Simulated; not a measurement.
# Current across vacuum gaps: Tc(0001) / 4.0 Å vacuum / Tc(0001) and others, part 2 of 2

The current across several gaps between the same faces, first Tc(0001) / 4.0 Å vacuum / Tc(0001).

unnamed code; plane-wave DFT, PBE, PAW files; density and current solved under bias between two reservoirs (Landauer), atoms on ideal sites.

So far. Step 2 (The sweep at 4.0 Å): I/V at 0.4 V is 0.1744 G0 per cell. The conductance at 0 V is 1.4 times that: the 0 V transmission averaged over ±0.2 eV is 0.24; the step from there to 0.17 is the change of the transmission under bias.

## 3. Gap of 5.5 Å, plane to plane

The gap changes to 5.5 Å.

The cell differs from the one that the last finished run ended in (c 66.378 → 67.878 Å).

Input file input.yaml:

```yaml
crystal:
  lattice:
    - [2.74, 0.0, 0.0]
    - [-1.37, 2.3729096064, 0.0]
    - [0.0, 0.0, 67.878]
  atoms:
    - { symbol: Tc, position: [0.3333333333, 0.6666666667, 0.103126197] }
    - { symbol: Tc, position: [0.6666666667, 0.3333333333, 0.1355225552] }
    - { symbol: Tc, position: [0.3333333333, 0.6666666667, 0.1679189133] }
    - { symbol: Tc, position: [0.6666666667, 0.3333333333, 0.2003152715] }
    - { symbol: Tc, position: [0.3333333333, 0.6666666667, 0.2327116297] }
    - { symbol: Tc, position: [0.6666666667, 0.3333333333, 0.2651079879] }
    - { symbol: Tc, position: [0.3333333333, 0.6666666667, 0.297504346] }
    - { symbol: Tc, position: [0.6666666667, 0.3333333333, 0.3299007042] }
    - { symbol: Tc, position: [0.3333333333, 0.6666666667, 0.3622970624] }
    - { symbol: Tc, position: [0.6666666667, 0.3333333333, 0.3946934205] }
    - { symbol: Tc, position: [0.3333333333, 0.6666666667, 0.4270897787] }
    - { symbol: Tc, position: [0.6666666667, 0.3333333333, 0.4594861369] }
    - { symbol: Tc, position: [0.6666666667, 0.3333333333, 0.5405138631] }
    - { symbol: Tc, position: [0.3333333333, 0.6666666667, 0.5729102213] }
    - { symbol: Tc, position: [0.6666666667, 0.3333333333, 0.6053065795] }
    - { symbol: Tc, position: [0.3333333333, 0.6666666667, 0.6377029376] }
    - { symbol: Tc, position: [0.6666666667, 0.3333333333, 0.6700992958] }
    - { symbol: Tc, position: [0.3333333333, 0.6666666667, 0.702495654] }
    - { symbol: Tc, position: [0.6666666667, 0.3333333333, 0.7348920121] }
    - { symbol: Tc, position: [0.3333333333, 0.6666666667, 0.7672883703] }
    - { symbol: Tc, position: [0.6666666667, 0.3333333333, 0.7996847285] }
    - { symbol: Tc, position: [0.3333333333, 0.6666666667, 0.8320810867] }
    - { symbol: Tc, position: [0.6666666667, 0.3333333333, 0.8644774448] }
    - { symbol: Tc, position: [0.3333333333, 0.6666666667, 0.896873803] }
kpoints:
  mp_grid: { grid: [8, 8, 1] }
hamiltonian:
  xc: pbe
scf:
  occupations: { method: fermi_dirac, width: 0.1 }
  max_iter: 80
output:
  current_voltage:
    leads: [[5, 7], [17, 19]]
    bias: [0.4, 0.8]
    kmesh: [18, 18]
    de: 0.036
    electrode_ends: [11, 12]
  write_potential: true
  write_density: true
  volumetric_format: npy
```

On the command line:

```sh
$ dft run input.yaml --threads 4 --pin off --max-ram 15360MiB --backend cpu --events-out ev --progress --plain --runs-dir out
```

Numbers of over 12 decimals in the logs are rounded to 6 here.

The log of the run:

```text
[...]
Crystal: 24 atoms, lattice volume = 441.327 Å³
Basis set: ecut = 500 eV, 10891 PW (Γ)
Bands: 216, of which v1, the nominal top of the filled ones, is band 180 counted from 1 (179 counted from 0)
Symmetry: 12 space group operations
[...]
k-points: 10 of 64 (time reversal used)
[...]
SCF iter   1: F=—  HF=-129558.368346 eV  |F-HF|=—  |Δ(HF+E_count)|=         —  Δρ=5.90e-2  dr2=3.62e2  ethr=3.10e-3  ⟨swp⟩=6.8  Hψ=8207  notcnv=0  defer=2
[...]
SCF iter  10: F=-129549.450692 eV  HF=-129549.450692 eV  |F-HF|=1.16e-8  |Δ(HF+E_count)|=   1.99e-8  Δρ=1.50e-6  dr2=1.66e-8  ethr=2.78e-11  ⟨swp⟩=7.4  Hψ=6341  notcnv=0
SCF 1 converged in 10 iterations: F = -129549.450692 eV  dr2 = 1.66e-8
[...]
bias +0 V, iteration  1: dr2 2.40e-1 eV, mean Fermi level 16.4514 eV
bias +0 V, iteration  2: dr2 2.23e-3 eV, mean Fermi level 16.4530 eV
bias +0 V, iteration  3: dr2 7.61e-5 eV, mean Fermi level 16.4532 eV
bias +0 V, iteration  4: dr2 3.85e-6 eV, mean Fermi level 16.4532 eV
bias +0 V, iteration  5: dr2 1.40e-7 eV, mean Fermi level 16.4533 eV
bias +0 V, iteration  6: dr2 1.21e-8 eV, mean Fermi level 16.4533 eV
bias +0.4 V, iteration  1: dr2 5.33e2 eV, mean Fermi level 16.4564 eV
bias +0.4 V, iteration  2: dr2 1.68e1 eV, mean Fermi level 16.4496 eV
bias +0.4 V, iteration  3: dr2 4.21e-1 eV, mean Fermi level 16.4523 eV
bias +0.4 V, iteration  4: dr2 2.09e-3 eV, mean Fermi level 16.4526 eV
bias +0.4 V, iteration  5: dr2 7.69e-5 eV, mean Fermi level 16.4527 eV
bias +0.4 V, iteration  6: dr2 3.19e-6 eV, mean Fermi level 16.4527 eV
bias +0.4 V, iteration  7: dr2 1.83e-7 eV, mean Fermi level 16.4527 eV
bias +0.4 V, iteration  8: dr2 1.30e-8 eV, mean Fermi level 16.4527 eV
bias +0.8 V, iteration  1: dr2 1.02e0 eV, mean Fermi level 16.4572 eV
bias +0.8 V, iteration  2: dr2 6.94e-2 eV, mean Fermi level 16.4598 eV
bias +0.8 V, iteration  3: dr2 2.68e-3 eV, mean Fermi level 16.4604 eV
bias +0.8 V, iteration  4: dr2 1.45e-5 eV, mean Fermi level 16.4606 eV
bias +0.8 V, iteration  5: dr2 2.44e-5 eV, mean Fermi level 16.4605 eV
bias +0.8 V, iteration  6: dr2 3.95e-7 eV, mean Fermi level 16.4605 eV
bias +0.8 V, iteration  7: dr2 8.37e-8 eV, mean Fermi level 16.4605 eV
transmission: 167 of 1665 steps passed
transmission: 333 of 1665 steps passed
[...]
transmission: 1665 of 1665 steps passed
[...]
SCF converged after 10 iterations
Free energy (F): -129549.450692 eV
[...]
Internal energy: -129548.661446 eV  (E = F + TS)
E sigma→0 (E₀):  -129549.056069 eV
Entropy (-TS):   -0.789247 eV (-32.885 meV/atom)
Fermi energy:    16.446153 eV
[...]
--- Band table (eV; the first three rows and the last of 10) ---
  k-point 0: bands = [... 176 lower, 15.4450, 15.4450, 15.4450, 15.4450, 15.5510, 15.5510, 15.5510, 15.5510, ... 32 higher]
  k-point 1: bands = [... 176 lower, 15.5948, 15.5948, 15.6328, 15.6332, 15.6711, 15.7298, 15.7299, 15.7438, ... 32 higher]
  k-point 2: bands = [... 176 lower, 15.9089, 15.9092, 16.0045, 16.0046, 16.2430, 16.2430, 16.4805, 16.4806, ... 32 higher]
  k-point 9: bands = [... 176 lower, 16.3048, 16.3054, 16.4048, 16.4055, 16.5802, 16.5811, 16.9039, 16.9054, ... 32 higher]
--- Current–voltage curve ---
[...]
electrodes : end at 31.19 and 36.69 Å
  density    : 358 bands, filled at a thermal energy of 1.000e-1 eV; current at 300 K
[...]
At 0 V the conductance is 6.5180e-6 S, 1.0025e14 S/m².
```

Run time: 13 min. Hardware: 4 threads of Arm Neoverse V1, shared host; peak memory 4.7 GiB.

Numbers from this step:

| Quantity | Value |
| --- | --- |
| free energy | -129549.4507 eV |
| energy at zero smearing | -129549.0561 eV |
| Fermi energy | 16.45 eV |
| conductance at 0 V | 1.00e14 S/m² |
| conductance at 0 V per cell | 0.08412 G₀ |
| current at 0.4 V | 1.16e-6 A |
| voltage drop at 0.4 V | 0.3774 V |
| current at 0.8 V | 3.25e-6 A |
| voltage drop at 0.8 V | 0.7649 V |
| I/V at the lowest positive bias, per cell | 0.03744 G₀ |

Cell area 6.502 Å². Current through one cell, I against bias:

| bias (V) | current through one cell, I (μA) |
| --- | --- |
| 0.000 | 0 |
| 0.400 | 1.16 |
| 0.800 | 3.25 |

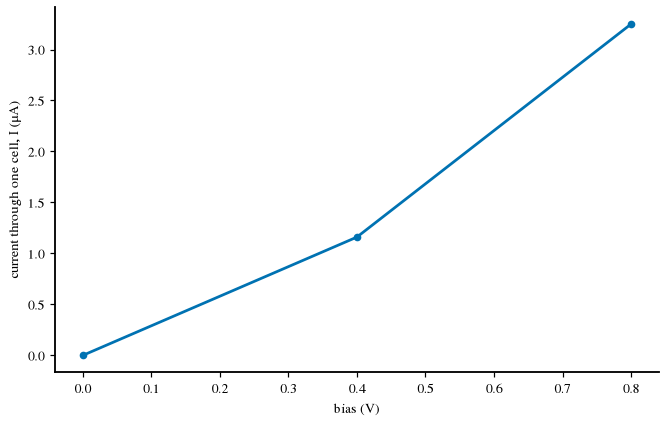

Current through one cell, I, plotted against bias.

Curves for up to five of the biases; the window between the two Fermi levels is ±V/2. The transmission per spin, zone mean by energy, zero at the mean Fermi level; read off at these points:

| energy (eV) | 0 V | 0.4 V | 0.8 V |
| --- | --- | --- | --- |
| -0.684 | - | - | 0.0357 |
| -0.612 | - | - | 0.0171 |
| -0.540 | - | - | 0.0420 |
| -0.432 | - | 0.0279 | 0.0419 |
| -0.360 | - | 0.0496 | 0.0425 |
| -0.288 | 0.0756 | 0.0586 | 0.0561 |
| -0.252 | 0.0779 | 0.0451 | 0.0619 |
| -0.216 | 0.0484 | 0.0658 | 0.0598 |
| -0.144 | 0.0688 | 0.0364 | 0.0876 |
| -0.108 | 0.0606 | 0.0528 | 0.0665 |
| -0.036 | 0.0884 | 0.0347 | 0.0442 |
| 0.000 | 0.0813 | 0.0205 | 0.0545 |
| 0.036 | 0.0815 | 0.0281 | 0.0481 |
| 0.072 | 0.105 | 0.0205 | 0.0473 |
| 0.108 | 0.101 | 0.0188 | 0.0476 |
| 0.216 | 0.0572 | 0.0555 | 0.0494 |
| 0.252 | 0.0830 | 0.0654 | 0.0524 |
| 0.288 | 0.0499 | 0.0830 | 0.0512 |
| 0.360 | - | 0.0561 | 0.0491 |
| 0.432 | - | 0.0405 | 0.0499 |
| 0.540 | - | - | 0.0333 |
| 0.612 | - | - | 0.0335 |
| 0.684 | - | - | 0.0343 |

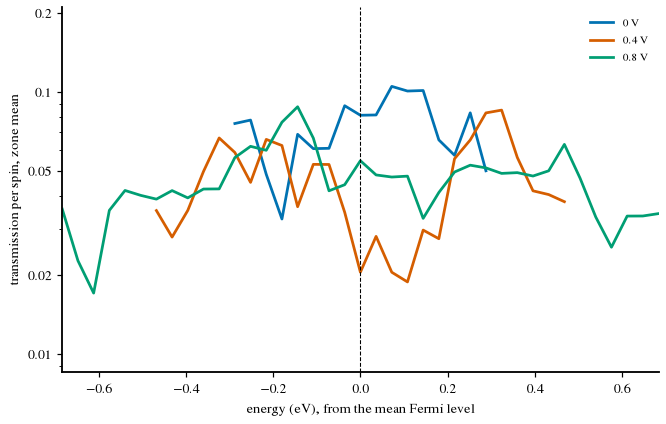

Transmission per spin, zone mean, plotted against energy.

Table of open channels of the leads at 0 V, zone mean by energy, zero at the Fermi level:

| energy (eV) | channels left | channels right |
| --- | --- | --- |
| -0.288 | 1.54 | 1.54 |
| -0.252 | 1.60 | 1.60 |
| -0.216 | 1.43 | 1.43 |
| -0.180 | 1.47 | 1.47 |
| -0.144 | 1.49 | 1.49 |
| -0.108 | 1.46 | 1.46 |
| -0.072 | 1.47 | 1.47 |
| -0.036 | 1.51 | 1.51 |
| 0.000 | 1.51 | 1.51 |
| 0.036 | 1.51 | 1.51 |
| 0.072 | 1.56 | 1.56 |
| 0.108 | 1.49 | 1.49 |
| 0.144 | 1.40 | 1.40 |
| 0.180 | 1.47 | 1.47 |
| 0.216 | 1.41 | 1.41 |
| 0.252 | 1.45 | 1.45 |
| 0.288 | 1.38 | 1.38 |

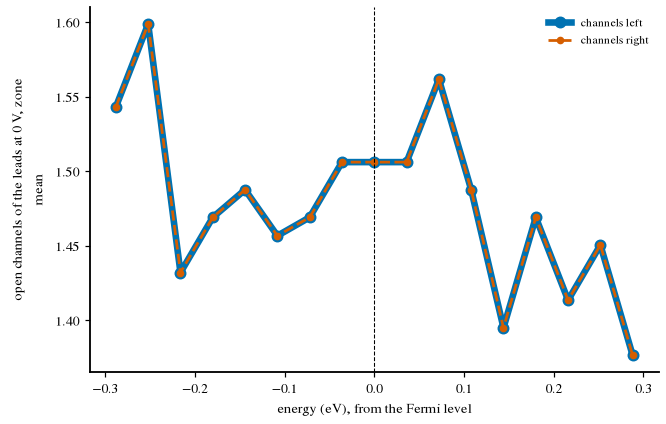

Open channels of the leads at 0 V, zone mean, plotted against energy.

Table of Hartree potential energy less that at 0 V, planar mean by z:

| z (Å) | 0.4 V (eV) | 0.8 V (eV) |
| --- | --- | --- |
| 0 | 1.5e-4 | 0.0039 |
| 5 | 0.187 | 0.382 |
| 10 | 0.199 | 0.407 |
| 15 | 0.198 | 0.404 |
| 20 | 0.192 | 0.396 |
| 25 | 0.184 | 0.380 |
| 30 | 0.179 | 0.353 |
| 35 | -0.116 | -0.293 |
| 40 | -0.180 | -0.371 |
| 45 | -0.193 | -0.379 |
| 50 | -0.196 | -0.387 |
| 55 | -0.200 | -0.392 |
| 60 | -0.201 | -0.392 |
| 65 | -0.112 | -0.222 |

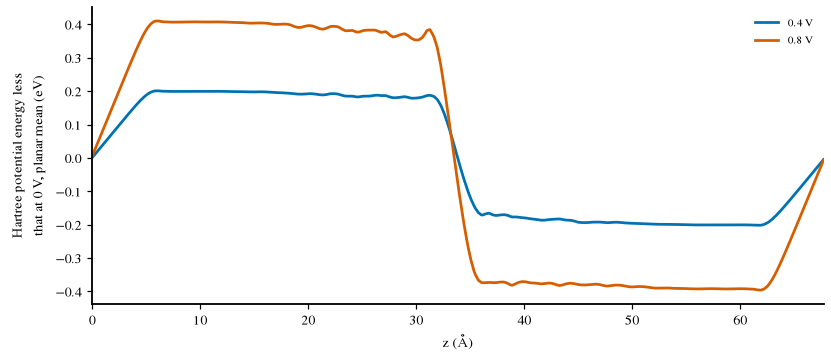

Hartree potential energy less that at 0 V, planar mean against z.

I/V at 0.4 V is 0.03744 G0 per cell, against 0.1744 at 4 Å. The conductance at 0 V is 2.2 times that: the 0 V transmission averaged over ±0.2 eV is 0.077; the step from there to 0.037 is the change of the transmission under bias.

By hand for the two widest gaps: β = ln(0.174/0.0374) / (5.5 − 4) Å = 1.03 Å⁻¹, and ħ²β²/8m = 0.9525 eV Å² × β² = 1.00 eV.

## 4. Differences of the sweep at 4.0 Å

This step: plane-wave DFT, PBE, PAW files; density and current solved under bias between two reservoirs (Landauer), differences of the sweep.

The dI/dV by differences by bias:

| bias (V) | dI/dV by differences (G0 a cell) |
| --- | --- |
| 0.200 | 0.174 |
| 0.600 | 0.186 |

## 5. Differences of the sweep at 5.5 Å

The dI/dV by differences by bias:

| bias (V) | dI/dV by differences (G0 a cell) |
| --- | --- |
| 0.200 | 0.0374 |
| 0.600 | 0.0674 |

## 6. Fit against the gap

This step: plane-wave DFT, PBE, PAW files; density and current solved under bias between two reservoirs (Landauer), atoms on ideal sites; fit of ln against the gap.

Table of conductance at 0 V by gap:

| gap (Å) | conductance at 0 V (S/m²) |
| --- | --- |
| 4.000 | 2.8e14 |
| 5.500 | 1.0e14 |

Current at 0.8 V against gap:

| gap (Å) | current at 0.8 V (μA) |
| --- | --- |
| 4.000 | 11.2 |
| 5.500 | 3.25 |

## 7. Outcome

```
I/V at 0.4 V, gap 4 Å                         : 0.1744 G0 per cell
I/V at 0.4 V, gap 5.5 Å                       : 0.03744 G0 per cell
decay constant β between the two widest gaps  : 1.03 Å⁻¹
apparent barrier ħ²β²/8m from the widest gaps : 1.00 eV
```

Between the two widest gaps the current (at 0.4 V) falls by a factor of 2.8 per ångström (β = 1.0 Å⁻¹), an apparent barrier of 1.0 eV. The gaps are counted from plane to plane of nuclei. That is far under a work function; overlap of the surface potentials can't be assumed to explain it, and resonant states of the two faces may carry the current. The conductance at 0 V is 1.4 times I/V at 4 Å and 2.2 times I/V at 5.5 Å. At 5.5 Å the 0 V transmission averaged over ±0.2 eV is 0.077; the step from there to 0.037 is the change of the transmission under bias. The decay is taken from the current. At 0.8 V the share of the bias that falls between the cuts in the two leads rises from 85 % at 4 Å to 95.6 % at 5.5 Å. On every other k-point the current at 5.5 Å differs by up to 40 % (at 0.4 V), so the mesh isn't converged.

[Logs are printed without paths, hosts, clocks, repeated set-up lines and the standing remarks that a program may print on its own settings, such as how far it seeks lower states.]

[Hosts, paths, dates, database ids (printed as entryN), source tags and the programs' standing remarks are cut or masked in the printed files.]
